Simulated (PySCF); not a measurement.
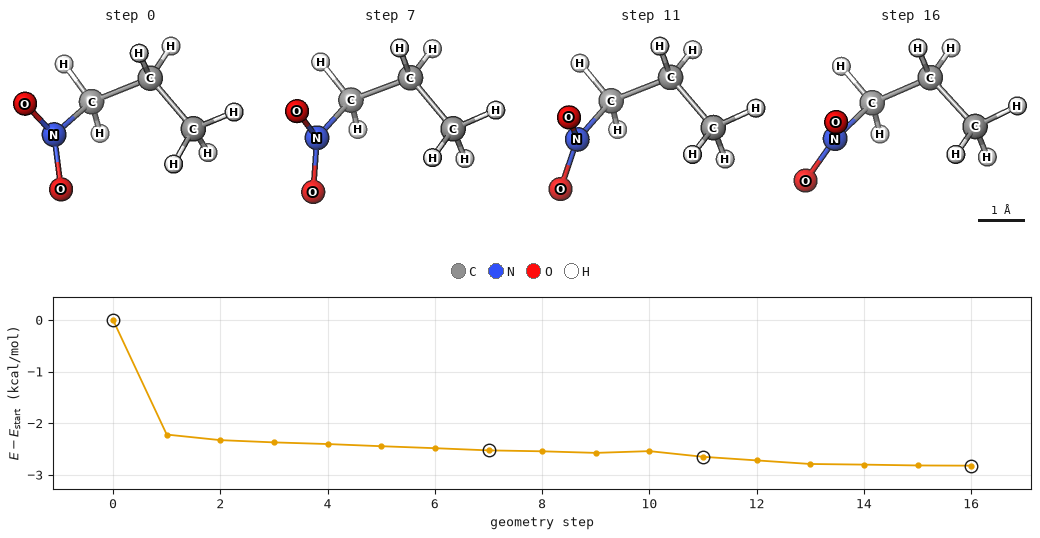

Frames of a relaxation of C3H7NO2, marked on the history of the run. The picture is a ball-and-stick view, seen at a tilt.

The start comes from GFN2-xTB. Its atoms were then displaced at random by about 0.01 Å.

All numbers below come from PBE0-D3(BJ)/def2-SVP geometry optimisation, gas phase in PySCF 2.14.0, density-fitted response routines. 

What happens along the run?

Over 16 geometry steps the energy falls by 2.82 kcal/mol. The atom that moves furthest after the best rigid fit is an O atom (0.96 Å). By element the largest moves are O 0.96 Å, H 0.33 Å, C 0.12 Å, N 0.10 Å. Near-neighbour distances that change, for instance: C–C 1.491 → 1.520 Å, C–H 1.076 → 1.098 Å, N–O 1.188 → 1.209 Å, C–C 1.524 → 1.512 Å. Bond angles that change, for instance: C–C–N 109.7° → 112.6°, H–C–H 110.9° → 108.4°, C–C–H 113.4° → 111.0°. Among other motions, groups turn about C–N by about 50°. From step 0 to 7: O atoms move most (0.36 Å), energy −2.53 kcal/mol. From step 7 to 11: an O atom moves most (0.33 Å), energy −0.12 kcal/mol. From step 11 to 16: an O atom moves most (0.38 Å), energy −0.17 kcal/mol.

```json
{"step": "0", "E − E(0), kcal/mol": "0.00"}
{"step": "1", "E − E(0), kcal/mol": "-2.22"}
{"step": "2", "E − E(0), kcal/mol": "-2.33"}
{"step": "3", "E − E(0), kcal/mol": "-2.37"}
{"step": "4", "E − E(0), kcal/mol": "-2.40"}
{"step": "5", "E − E(0), kcal/mol": "-2.44"}
{"step": "6", "E − E(0), kcal/mol": "-2.48"}
{"step": "7", "E − E(0), kcal/mol": "-2.53"}
{"step": "8", "E − E(0), kcal/mol": "-2.54"}
{"step": "9", "E − E(0), kcal/mol": "-2.57"}
{"step": "10", "E − E(0), kcal/mol": "-2.54"}
{"step": "11", "E − E(0), kcal/mol": "-2.65"}
{"step": "12", "E − E(0), kcal/mol": "-2.72"}
{"step": "13", "E − E(0), kcal/mol": "-2.79"}
{"step": "14", "E − E(0), kcal/mol": "-2.80"}
{"step": "15", "E − E(0), kcal/mol": "-2.82"}
{"step": "16", "E − E(0), kcal/mol": "-2.82"}
```

The PBE0-D3(BJ)/def2-SVP geometry optimisation behind this (13 atoms in its input) needed 81 s (wall time) on one thread of Arm Neoverse V1, with a peak memory of 0.52 GiB. The host was shared with other jobs.
